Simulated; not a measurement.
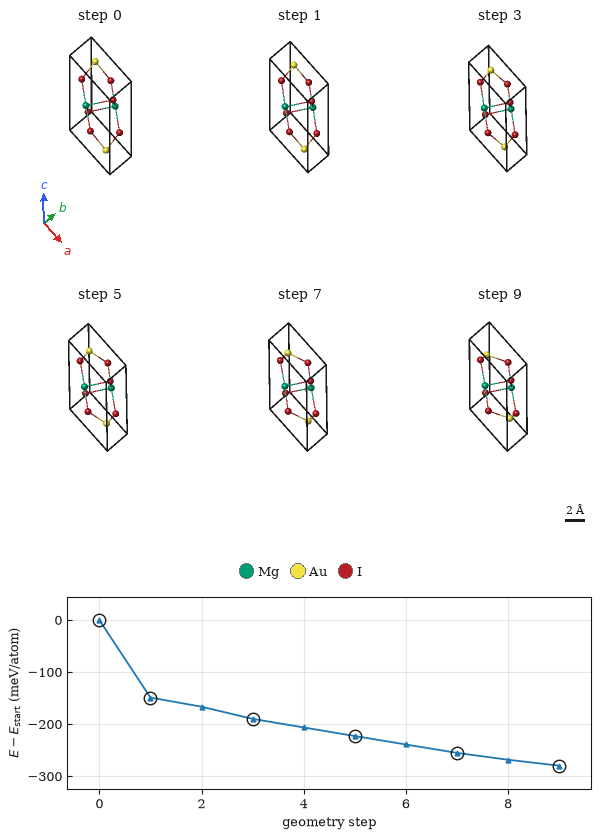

Frames of a relaxation of crystalline MgAuI3 (built on the CoNiO3-2 type type), marked on the history of the run. A ball-and-stick model of the cell of the calculation, seen slightly off an axis.

All numbers below come from an electronic-structure code, DFT, PBEsol, plane waves, PAW. Set-up: plane-wave cutoff 420 eV; k-point mesh 4 × 4 × 4; occupations fermi dirac; smearing width 0.03 eV; no spin polarisation; cell and atoms relaxed; force threshold 0.01 eV/Å; at most 120 steps.

Describe the path.

The run was cut off at its time limit before the relaxation converged, so the last structure is only a point on the way. Over 9 geometry steps the energy falls by 280 meV per atom. The largest force component goes from 0.3 to 0.24 eV/Å. The pressure goes from −4.52 to 0.12 GPa. The largest moves relative to the cell, 1.40 Å, are those of Au atoms. By element the largest moves are Au 1.40 Å, I 0.18 Å, Mg 0.12 Å. Cell: a 7.833 → 7.385 Å (−5.7 %), b 7.834 → 7.365 Å (−6.0 %), c 8.552 → 7.992 Å (−6.5 %), β 116.8° → 117.1°, γ 119.3° → 120.0°. Volume −18.2 %. Among the contacts that change: Au–I 3.434 → 4.268 Å, Au–I 3.388 → 4.192 Å, Au–I 3.220 → 2.671 Å, I–Mg 3.095 → 2.902 Å. Among the angles between lasting bonds that change: Mg–I–Au 127.7° → 107.6°, Mg–I–Au 129.2° → 109.2°, Mg–I–Au 127.3° → 108.2°. Within 0.06 Å the space group is P-1 at the start and P-1 at the end; at a tighter tolerance small leftover displacements or strains of the cell lower it. From step 0 to 1: I atoms move most (0.11 Å), volume −13.6 %, energy −149 meV per atom. From step 1 to 3: Au atoms move most (0.29 Å), volume −10.5 %, energy −40.9 meV per atom. From step 3 to 5: Au atoms move most (0.35 Å), volume +3.1 %, energy −32.9 meV per atom. From step 5 to 7: Au atoms move most (0.36 Å), volume +1.2 %, energy −32.3 meV per atom. From step 7 to 9: Au atoms move most (0.35 Å), volume +1.5 %, energy −24.6 meV per atom.

```
step  E − E(0), meV/atom  largest force component, eV/Å  pressure, GPa  volume, Å³/atom
   0                0.00                         0.3016          -4.52           39.065
   1             -148.79                         0.2516          -2.49           33.742
   2             -166.32                         0.4441           2.24           29.819
   3             -189.70                         0.3690           1.13           30.198
   4             -206.15                         0.4360           0.27           30.799
   5             -222.64                         0.4559           0.01           31.126
   6             -238.87                         0.4323           0.04           31.256
   7             -254.97                         0.3826           0.15           31.494
   8             -268.14                         0.3419          -0.08           31.742
   9             -279.53                         0.2382           0.12           31.955
```

Run time: the PBEsol relaxation behind this (10 atoms in its input) was stopped at its time limit after 5.7 min of wall time on 4 threads of Arm Neoverse V1, with a peak memory of 1.6 GiB. Launch command: `dft run input.yaml --threads 4 --pin off --max-ram 4608MiB --backend cpu --events-out ev --progress --plain --runs-dir out`. The host was shared, so the time is rough. The program was a development build.
